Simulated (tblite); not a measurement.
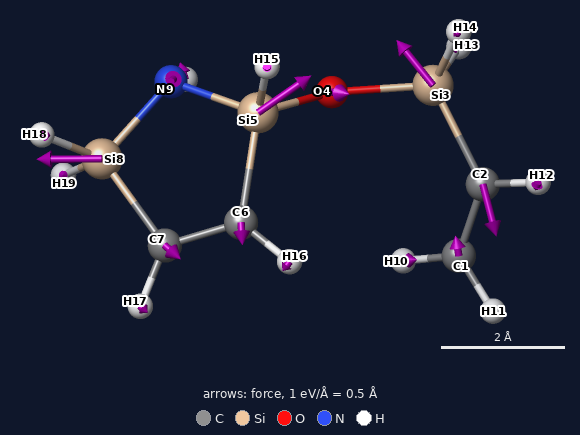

Starting geometry of C4H11NOSi3 with the computed forces as purple arrows. A ball-and-stick model, seen face on.

Method: GFN2-xTB geometry optimisation, gas phase in tblite 0.8.0. 

Question: Is this structure relaxed? If not, where do the atoms go?

Answer: It isn't relaxed: the largest force vector, on a Si atom, is 2.18 eV/Å. The final displacements have little in common with the starting forces (cosine between the two patterns 0.03). Over 253 geometry steps the energy falls by 64.6 kJ/mol. The largest move after the best rigid fit is that of an H atom, 2.07 Å. By element the largest moves are H 2.07 Å, O 1.19 Å, Si 1.13 Å, C 1.11 Å, N 0.68 Å. Among the contacts that change: C–Si 1.823 → 1.884 Å, O–Si 1.661 → 1.621 Å, C–Si 1.843 → 1.883 Å, N–Si 1.712 → 1.732 Å. Among the angles between lasting bonds that change: Si–O–Si 137.3° → 158.3°, Si–N–H 105.8° → 121.2°, Si–N–H 107.8° → 121.3°. Among other motions, torsion angles change about O–Si by about 145°, O–Si by about 85°, C–Si by about 25°.

Timing: the GFN2-xTB geometry optimisation behind this (20 atoms in its input) took 4.9 s of wall time on one thread of Arm Neoverse N1, with a peak memory of 0.18 GiB. The host was shared with other jobs.
